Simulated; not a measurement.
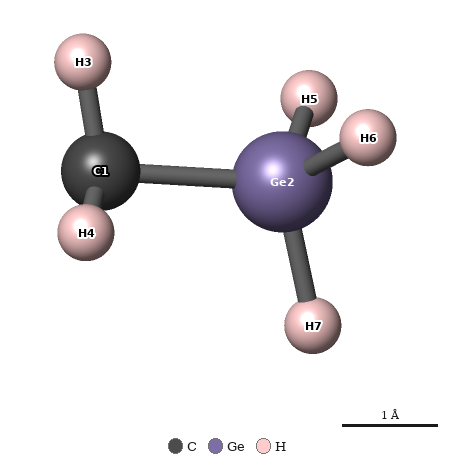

CH5Ge (multiplicity 2) (coarse preliminary run), before the relaxation. Style: ball-and-stick. Shown at a tilt.

The start comes from a force field.

These are results of an electronic-structure code, UKS PBE-D4/def2-SVP, not measurements.

Input file:
```yaml
crystal:
  periodic: [false, false, false]
  atoms:
    - {symbol: C, position_ang: [-0.087800, -1.273600, -0.117900]}
    - {symbol: Ge, position_ang: [0.181500, 0.686200, -0.135700]}
    - {symbol: H, position_ang: [-1.261800, -1.418000, -0.145100]}
    - {symbol: H, position_ang: [0.390200, -1.665400, 0.775400]}
    - {symbol: H, position_ang: [-0.445800, 1.307500, -1.421500]}
    - {symbol: H, position_ang: [-0.453900, 1.337100, 1.126600]}
    - {symbol: H, position_ang: [1.738900, 0.958200, -0.127400]}
basis:
  gaussian: {orbitals: def2-SVP}
magnetization: {spin_polarized: true, initial_magnetization: 1}
hamiltonian: {xc: pbe, dispersion: d4}
relax: {f_tol: 0.03, max_steps: 200}
```

Where does the relaxation end?

After 3 geometry steps the energy has fallen by 44.6 kJ/mol. The largest force component goes from 2.8 to 0.015 eV/Å. The atom that moves furthest after the best rigid fit is C1 (0.29 Å). Largest moves by element: C 0.29 Å, H 0.26 Å, Ge 0.06 Å. Some distances before and after: C1–H3 1.183 → 1.103 Å, C1–Ge2 1.978 → 1.930 Å, Ge2–H7 1.581 → 1.552 Å, C1–H4 1.086 → 1.102 Å. Among the angles between lasting bonds that change: Ge2–C1–H3 104.8° → 121.8°, Ge2–C1–H4 107.7° → 122.0°, C1–Ge2–H7 107.7° → 110.3°. The run took about 11 core-seconds on a shared host.

Final geometry:

```xyz
7

C    -0.2343   -1.1494    0.1045
Ge    0.1758    0.7260   -0.0926
H    -1.1918   -1.5741   -0.2395
H     0.4551   -1.8490    0.6051
H    -0.4407    1.2779   -1.4069
H    -0.4156    1.5576    1.0857
H     1.7128    0.9430   -0.1019
```

After the run, drawn alike:

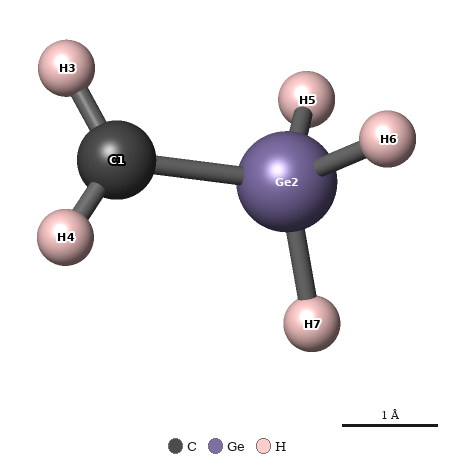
